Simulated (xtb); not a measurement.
# doublet [C2H9NSi2]+: GFN0-xTB

We compute a geometry optimisation of doublet [C2H9NSi2]+. 

Program for the calculation: xtb 6.7.1.

4 further runs of the same task are left out: 4 set aside as unsound or not needed.

**1. The system as given**

[C2H9NSi2]+: 14 atoms, total charge +1, spin state doublet. SMILES of the parent species: `C[SiH2]/N=C\[SiH3]`. Geometry: optimised at GFN2-xTB. This is one conformer, not always the lowest. The run starts from this shape.

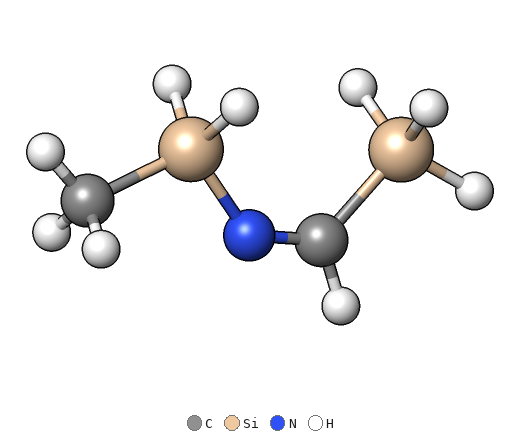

The structure, seen from a chosen angle (carbon grey, silicon light orange, nitrogen blue, hydrogen white).

**2. A geometry optimisation at GFN0-xTB**

.CHRG reads:

```
1
```

.UHF reads:

```
1
```

xtb.inp reads:

```
$opt
   microcycle=50
   hlow=0.05
   maxdispl=2
$end
```

start.xyz reads:

```xyz
14
start
C     -1.965490     1.910200     0.167800
Si    -0.337780     0.973310     0.400300
N     -0.565360    -0.496430    -0.481120
C      0.178770    -1.483220    -0.701480
Si     1.972200    -1.791310    -0.123830
H     -1.938320     2.860960     0.691200
H     -2.807940     1.343710     0.553200
H     -2.161250     2.114800    -0.880600
H     -0.087760     0.692910     1.820120
H      0.795310     1.744130    -0.128630
H     -0.273470    -2.276720    -1.309960
H      1.991220    -1.804930     1.337330
H      2.364970    -3.091970    -0.667000
H      2.822000    -0.724730    -0.648530
```

Launch:

```console
$ xtb --opt --wbo --gfn 0 --input xtb.inp -P 1 -- start.xyz > out.txt
```

What it wrote:

```text
* xtb version 6.7.1
   ID    Z sym.   atoms
    1    6 C      1, 4
    2   14 Si     2, 5
    3    7 N      3
    4    1 H      6-14

           -------------------------------------------------
          |                Calculation Setup                |
           -------------------------------------------------

          program call               : xtb --opt --wbo --gfn 0 --input xtb.inp -P 1 -- start.xyz
          coordinate file            : start.xyz
          omp threads                :                     1

           -------------------------------------------------
          |                 G F N 0 - x T B                 |
           -------------------------------------------------

      * Hamiltonian:
        H0-scaling (s, p, d)           2.000000    2.486800    2.270000
        zeta-weighting                 1.000000
      * Dispersion:
        s8                             2.850000
        a1                             0.800000
        a2                             4.600000
        s9                             0.000000
      * Repulsion:
        kExp                           1.500000
        rExp                           1.000000
      * Coulomb:
        alpha                          0.000000
        third order                    atomic
        anisotropic                    false
      * Polar bond correction:
        rad-shift                      0.053700
        strength                      -0.012900
        en-exp                         3.484700
        en-scale                       0.509700

          ...................................................
          :                      SETUP                      :
          :.................................................:
          :  # basis functions                  50          :
          :  # atomic orbitals                  48          :
          :  # shells                           30          :
          :  # electrons                        29          :
          :  electronic temp.          300.0000000     K    :
          :  accuracy                    1.0000000          :
          :  -> integral cutoff          0.2500000E+02      :
          :  -> integral neglect         0.1000000E-07      :
          ...................................................
  Checking positiv definite overlap ...  done.

         #    Occupation            Energy/Eh            Energy/eV
      -------------------------------------------------------------
         1        2.0000           -0.7050525             -19.1855
       ...           ...                  ...                  ...
         9        2.0000           -0.4949922             -13.4694
        10        2.0000           -0.4862841             -13.2325
        11        2.0000           -0.4755804             -12.9412
[... 8 lines of this table left out ...]
        20                         -0.2091542              -5.6914
       ...                                ...                  ...
        48                          1.0675161              29.0486
      -------------------------------------------------------------
                  HL-Gap            0.0762845 Eh            2.0758 eV
             Fermi-level            0.0000000 Eh            0.0000 eV

 EHT (total)                   0 d,  0 h,  0 min,  0.005 sec
 EHT setup                      ...        0 min,  0.000 sec (  1.815%)
 Coordination number            ...        0 min,  0.000 sec (  0.717%)
 EEQ model density              ...        0 min,  0.000 sec (  1.009%)
 D4 Dispersion                  ...        0 min,  0.000 sec (  3.563%)
 Integral evaluation            ...        0 min,  0.001 sec ( 28.651%)
 Cholesky factorization         ...        0 min,  0.000 sec (  1.244%)
 Zeroth order Hamiltonian       ...        0 min,  0.001 sec ( 12.882%)
 Gradient calculation           ...        0 min,  0.002 sec ( 46.276%)

         :::::::::::::::::::::::::::::::::::::::::::::::::::::
         ::                     SUMMARY                     ::
         :::::::::::::::::::::::::::::::::::::::::::::::::::::
         :: total energy             -14.110668477704 Eh    ::
         :: gradient norm              0.087694590250 Eh/a0 ::
         :: HOMO-LUMO gap              2.075806613662 eV    ::
         ::.................................................::
         :: H0 energy                -15.510393242492 Eh    ::
         :: repulsion energy           0.213505566919 Eh    ::
         :: electrostat energy         1.200224420538 Eh    ::
         :: -> Gsolv                   0.000000000000 Eh    ::
         ::    -> Gsasa                0.000000000000 Eh    ::
         ::    -> Gshift               0.000000000000 Eh    ::
         :: dispersion energy         -0.003410119472 Eh    ::
         :: short-range corr.         -0.010595103197 Eh    ::
         :: add. restraining           0.000000000000 Eh    ::
         :: total charge               1.000000000000 e     ::
         :::::::::::::::::::::::::::::::::::::::::::::::::::::

      -----------------------------------------------------------
     |                   =====================                   |
     |                        A N C O P T                        |
     |                   =====================                   |
     |               Approximate Normal Coordinate               |
     |                Rational Function Optimizer                |
      -----------------------------------------------------------

[... 11 lines left out ...]
          :   energy convergence         0.5000000E-05 Eh   :
          :   grad. convergence          0.1000000E-02 Eh/α :
[... 20 lines left out ...]
 * total energy  :   -14.1106685 Eh     change        0.0000000E+00 Eh
[... 8 lines left out ...]
 * total energy  :   -14.1155083 Eh     change       -0.4839808E-02 Eh
[... 8 lines left out ...]
 * total energy  :   -14.1192889 Eh     change       -0.3780590E-02 Eh
[... 8 lines left out ...]
 * total energy  :   -14.1199073 Eh     change       -0.6184067E-03 Eh
[... 8 lines left out ...]
 * total energy  :   -14.1201468 Eh     change       -0.2395284E-03 Eh
[... 8 lines left out ...]
 * total energy  :   -14.1202626 Eh     change       -0.1157616E-03 Eh
[... 8 lines left out ...]
 * total energy  :   -14.1204303 Eh     change       -0.1677090E-03 Eh
[... 8 lines left out ...]
 * total energy  :   -14.1205471 Eh     change       -0.1167820E-03 Eh
[... 8 lines left out ...]
 * total energy  :   -14.1206761 Eh     change       -0.1289946E-03 Eh
[... 8 lines left out ...]
 * total energy  :   -14.1208083 Eh     change       -0.1322452E-03 Eh
[... 8 lines left out ...]
 * total energy  :   -14.1209352 Eh     change       -0.1269223E-03 Eh
[... 8 lines left out ...]
 * total energy  :   -14.1210508 Eh     change       -0.1156124E-03 Eh
[... 8 lines left out ...]
 * total energy  :   -14.1211867 Eh     change       -0.1358635E-03 Eh
[... 8 lines left out ...]
 * total energy  :   -14.1213201 Eh     change       -0.1334167E-03 Eh
[... 8 lines left out ...]
 * total energy  :   -14.1214370 Eh     change       -0.1169118E-03 Eh
[... 8 lines left out ...]
 * total energy  :   -14.1215284 Eh     change       -0.9140538E-04 Eh
[... 8 lines left out ...]
 * total energy  :   -14.1215682 Eh     change       -0.3981305E-04 Eh
[... 8 lines left out ...]
 * total energy  :   -14.1215878 Eh     change       -0.1951736E-04 Eh
[... 8 lines left out ...]
 * total energy  :   -14.1216094 Eh     change       -0.2163317E-04 Eh
[... 8 lines left out ...]
 * total energy  :   -14.1216195 Eh     change       -0.1013874E-04 Eh
[... 8 lines left out ...]
 * total energy  :   -14.1216254 Eh     change       -0.5884119E-05 Eh
[... 8 lines left out ...]
 * total energy  :   -14.1216295 Eh     change       -0.4036271E-05 Eh
[... 4 lines left out ...]
   *** GEOMETRY OPTIMIZATION CONVERGED AFTER 22 ITERATIONS ***
[... 2 lines left out ...]
 total energy gain   :        -0.0109610 Eh       -6.8781 kcal/mol
[... 15 lines left out ...]
 final structure:
[... 39 lines left out ...]
          |                Final Singlepoint                |
[... 31 lines left out ...]
 EHT (total)                   0 d,  0 h,  0 min,  0.005 sec
 EHT setup                      ...        0 min,  0.000 sec (  1.415%)
 Coordination number            ...        0 min,  0.000 sec (  0.442%)
 EEQ model density              ...        0 min,  0.000 sec (  0.966%)
 D4 Dispersion                  ...        0 min,  0.000 sec (  2.478%)
 Integral evaluation            ...        0 min,  0.001 sec ( 29.829%)
 Cholesky factorization         ...        0 min,  0.000 sec (  0.607%)
 Zeroth order Hamiltonian       ...        0 min,  0.001 sec ( 11.178%)
 Gradient calculation           ...        0 min,  0.002 sec ( 48.207%)

         :::::::::::::::::::::::::::::::::::::::::::::::::::::
         ::                     SUMMARY                     ::
         :::::::::::::::::::::::::::::::::::::::::::::::::::::
         :: total energy             -14.121629457782 Eh    ::
         :: gradient norm              0.000750610380 Eh/a0 ::
         :: HOMO-LUMO gap              1.885936251067 eV    ::
         ::.................................................::
         :: H0 energy                -15.532096751332 Eh    ::
         :: repulsion energy           0.229803935721 Eh    ::
         :: electrostat energy         1.192893314186 Eh    ::
         :: -> Gsolv                   0.000000000000 Eh    ::
         ::    -> Gsasa                0.000000000000 Eh    ::
         ::    -> Gshift               0.000000000000 Eh    ::
         :: dispersion energy         -0.003321865864 Eh    ::
         :: short-range corr.         -0.008908090493 Eh    ::
         :: add. restraining           0.000000000000 Eh    ::
         :: total charge               1.000000000000 e     ::
         :::::::::::::::::::::::::::::::::::::::::::::::::::::

           -------------------------------------------------
          |                Property Printout                |
           -------------------------------------------------

    * Orbital Energies and Occupations

         #    Occupation            Energy/Eh            Energy/eV
      -------------------------------------------------------------
         1        2.0000           -0.7060038             -19.2113
       ...           ...                  ...                  ...
         3        2.0000           -0.6248739             -17.0037
         4        2.0000           -0.6015825             -16.3699
         5        2.0000           -0.5720081             -15.5651
[... 20 lines of this table left out ...]
        26                         -0.1035105              -2.8167
       ...                                ...                  ...
        48                          0.9130261              24.8447
      -------------------------------------------------------------
                  HL-Gap            0.0693069 Eh            1.8859 eV
             Fermi-level            0.0000000 Eh            0.0000 eV

     #   Z          covCN         q      C6AA      α(0)
     1   6          3.652    -0.661    42.164     9.428
     2  14          3.551     0.711   131.854    21.344
     3   7          1.738    -0.765    43.834     9.832
[... 10 lines of this table left out ...]
    14   1          0.920     0.013     2.849     2.640

 Mol. C6AA /au·bohr⁶  :       2854.782879
 Mol. C8AA /au·bohr⁸  :     109389.981394
 Mol. α(0) /au        :         89.891492

Wiberg/Mayer (AO) data.
largest (>0.10) Wiberg bond orders for each atom

 ---------------------------------------------------------------------------
     #   Z sym  total        # sym  WBO       # sym  WBO       # sym  WBO
 ---------------------------------------------------------------------------
     1   6      3.896 --     2      0.990     6      0.955     8      0.952
                             7      0.952
     2  14      3.828 --     1      0.990     9      0.897    10      0.897
                             3      0.843
     3   7      3.285 --     4      2.224     2      0.843     5      0.140
     4   6      3.800 --     3      2.224    11      0.911     5      0.565
     5  14      3.441 --    13      0.893    14      0.891    12      0.891
[... 9 lines of this table left out ...]
    14   1      0.918 --     5      0.891
 ---------------------------------------------------------------------------

Topologies differ in total number of bonds
Writing topology from bond orders to xtbtopo.mol

 dipole moment from electron density (au)
     X       Y       Z
   0.7235  -1.9521  -0.7253  total (Debye):    5.603

           -------------------------------------------------
          |                Geometry Summary                 |
           -------------------------------------------------

      molecular mass/u    :      103.2706392
   center of mass at/Å    :        0.2314573      -0.1780151       0.0128301
  moments of inertia/u·Å² :        0.4824256E+02   0.4549440E+03   0.4880962E+03
rotational constants/cm⁻¹ :        0.3494349E+00   0.3705430E-01   0.3453752E-01

 * 12 selected distances

     #   Z          #   Z                                           value/Å
     1   6          2  14                                         1.8686646 (max)
     2  14          3   7                                         1.7440483
     3   7          4   6                                         1.2072493
     1   6          6   1                                         1.0915662
     1   6          7   1                                         1.0926778
     1   6          8   1                                         1.0926504
     2  14          9   1                                         1.4447755
     2  14         10   1                                         1.4447874
     4   6         11   1                                         1.0901758 (min)
     5  14         12   1                                         1.4552381
     5  14         13   1                                         1.4570017
     5  14         14   1                                         1.4551636

 * 5 distinct bonds (by element types)

   Z      Z             #   av. dist./Å        max./Å        min./Å
   1 H    6 C           4     1.0917675     1.0926778     1.0901758
   6 C    7 N           1     1.2072493     1.2072493     1.2072493
   1 H   14 Si          5     1.4513932     1.4570017     1.4447755
   6 C   14 Si          1     1.8686646     1.8686646     1.8686646
   7 N   14 Si          1     1.7440483     1.7440483     1.7440483

optimized geometry written to: xtbopt.xyz

           -------------------------------------------------
          | TOTAL ENERGY              -14.121629457782 Eh   |
          | GRADIENT NORM               0.000750610380 Eh/α |
          | HOMO-LUMO GAP               1.885936251067 eV   |
           -------------------------------------------------

------------------------------------------------------------------------
------------------------------------------------------------------------
 total:
 * wall-time:     0 d,  0 h,  0 min,  0.132 sec
 *  cpu-time:     0 d,  0 h,  0 min,  0.131 sec
 * ratio c/w:     0.999 speedup
 SCF:
 * wall-time:     0 d,  0 h,  0 min,  0.005 sec
 *  cpu-time:     0 d,  0 h,  0 min,  0.005 sec
 * ratio c/w:     0.995 speedup
 ANC optimizer:
 * wall-time:     0 d,  0 h,  0 min,  0.114 sec
 *  cpu-time:     0 d,  0 h,  0 min,  0.114 sec
 * ratio c/w:     0.999 speedup
```

Standard error:

```text
normal termination of xtb
```

It also wrote xtbopt.xyz:

```text
14
 energy: -14.121629457782 gnorm: 0.000750610380 xtb: 6.7.1 (unknown-commit)
C           -2.06317713827372        1.87266704745399        0.10401917424832
Si          -0.35387952987407        1.27531878747754        0.56595375263930
N           -0.17766502162966       -0.28103639815479       -0.20112563856936
C            0.22945518359271       -1.34329615396431       -0.60523933881344
Si           2.06752140566639       -2.03335017651109       -0.21787395372972
H           -2.26961258004398        2.85283220161923        0.53781306345345
H           -2.80522072353372        1.15759702455175        0.46732445190129
H           -2.13996425402849        1.93996858815662       -0.98384975964149
H           -0.21249971082819        1.01459579669973        1.97995905096412
H            0.69693008054687        2.09600641742821        0.00946375481331
H           -0.28846274458575       -2.08312237778971       -1.21589578215183
H            2.14658709388189       -2.12664202017992        1.23221667687137
H            2.17943378076458       -3.32952370886882       -0.87381855150424
H            2.97765415834544       -1.04130502791815       -0.77014690048115
```

It took 0.15 s on 1 thread of Arm Neoverse N1, shared host.

Step by step:

```csv
step,energy from the first frame kept (eV)
0,0.0000
1,-0.1317
2,-0.2346
3,-0.2514
4,-0.2579
5,-0.2611
6,-0.2656
7,-0.2688
8,-0.2723
9,-0.2759
10,-0.2794
11,-0.2825
12,-0.2862
13,-0.2898
14,-0.2930
15,-0.2955
16,-0.2966
17,-0.2971
18,-0.2977
19,-0.2980
20,-0.2982
21,-0.2983
```

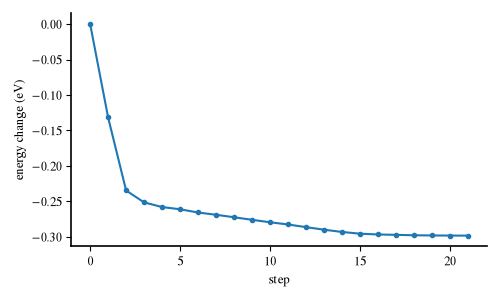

Energy along the run.

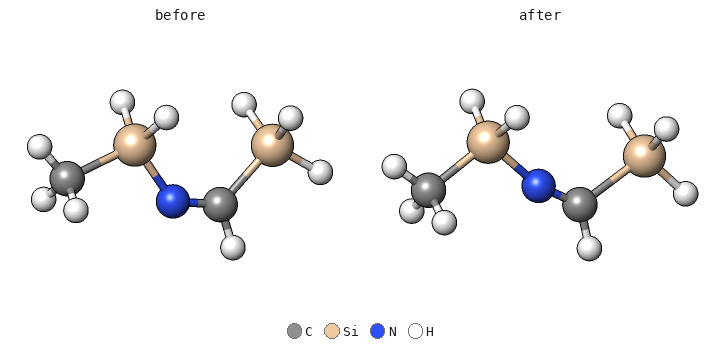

Before and after, at one scale.

After the run. Bond lengths: C1–Si2 1.869 Å, Si2–N3 1.744 Å, N3–C4 1.207 Å, C4–Si5 2.001 Å, C1–H6 1.092 Å, C1–H7 1.093 Å, C1–H8 1.093 Å, Si2–H9 1.445 Å, Si2–H10 1.445 Å, C4–H11 1.090 Å, Si5–H12 1.455 Å, Si5–H13 1.457 Å, Si5–H14 1.455 Å. Some angles: C1–Si2–N3 105.6°, Si2–N3–C4 165.1°, N3–C4–Si5 123.3°, C1–Si2–H9 112.9°, C1–Si2–H10 112.9°, N3–Si2–H9 105.0°, N3–Si2–H10 105.3°, Si2–C1–H6 111.2°, Si2–C1–H7 109.3°, Si2–C1–H8 109.3°.

**3. Outcome**

At GFN0-xTB:

| quantity | value |
| --- | --- |
| total energy at the end | -14.12163 Eh |
| HOMO energy (partly filled) | -10.23 eV |
| LUMO energy | -8.34 eV |
| dispersion energy | -8.72 kJ/mol |
| mean polarisability (D4 model) | 89.9 bohr³ |

**Reading.** At the final geometry: Bond lengths: C1–Si2 1.869 Å, Si2–N3 1.744 Å, N3–C4 1.207 Å, C4–Si5 2.001 Å, C1–H6 1.092 Å, C1–H7 1.093 Å, C1–H8 1.093 Å, Si2–H9 1.445 Å, Si2–H10 1.445 Å, C4–H11 1.090 Å, Si5–H12 1.455 Å, Si5–H13 1.457 Å, Si5–H14 1.455 Å. Some angles: C1–Si2–N3 105.6°, Si2–N3–C4 165.1°, N3–C4–Si5 123.3°, C1–Si2–H9 112.9°, C1–Si2–H10 112.9°, N3–Si2–H9 105.0°, N3–Si2–H10 105.3°, Si2–C1–H6 111.2°, Si2–C1–H7 109.3°, Si2–C1–H8 109.3°. The optimisation took 22 steps and changed the energy by -0.298 eV.
